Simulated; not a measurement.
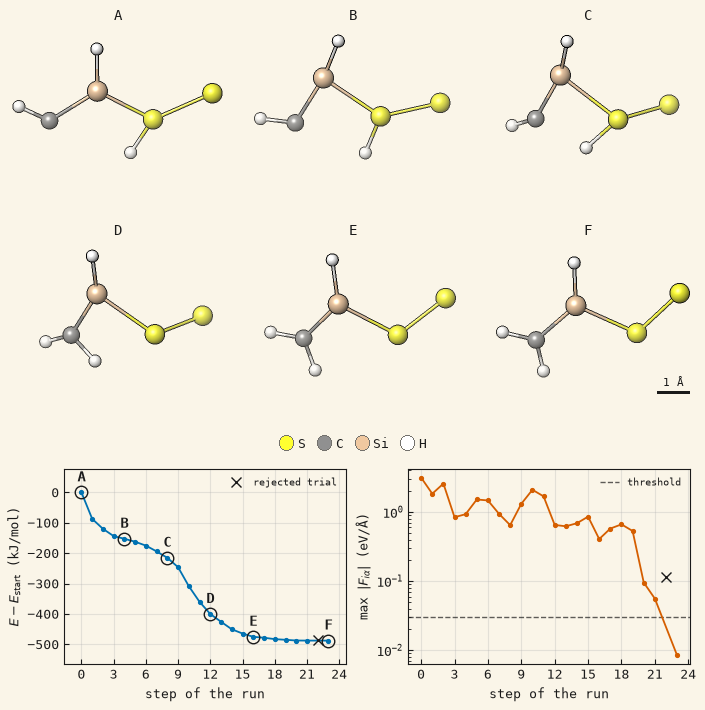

Frames of a relaxation of CH$_{3}$S$_{2}$Si (charge +1), marked on the history of the run. Style: ball-and-stick. Shown at a tilt.



All numbers below come from RKS PBE-D4/def2-SVP. (force threshold 0.03 eV/Å; at most 250 steps)

What happens along the run?

An H atom moves most after the best rigid fit: 1.83 Å. By element the largest moves are H 1.83 Å, C 0.55 Å, S 0.55 Å, Si 0.27 Å. Near-neighbour distances that change, for instance: H–S 1.375 → 3.282 Å, C–H 2.808 → 1.105 Å, S–Si 2.020 → 2.167 Å, S–S 2.100 → 1.953 Å. New bonds form: C–H (2.81 → 1.10 Å). Bonds break: H–S (1.38 → 3.28 Å). Among the angles between lasting bonds that change: S–S–Si 126.3° → 108.7°, C–Si–H 123.9° → 131.7°, C–Si–S 117.1° → 110.6°. After 22 accepted moves (23 points after the start) the energy has fallen by 487.6 kJ/mol. Largest force component: 3.2 eV/Å at the start, 0.0084 eV/Å at the end. The line search rejected the trial step at point 22 of the run, counted from 0. Cost: 39 s on 2 threads of Arm Neoverse V1, on a shared host. From step 0 to 4: an H atom moves most (0.58 Å), energy −152.5 kJ/mol. From step 4 to 8: an H atom moves most (0.73 Å), energy −62.7 kJ/mol. From step 8 to 12: an H atom moves most (0.68 Å), energy −184.9 kJ/mol. From step 12 to 16: an S atom moves most (0.78 Å), energy −75.0 kJ/mol. From step 16 to 23: an S atom moves most (0.54 Å), energy −12.5 kJ/mol.
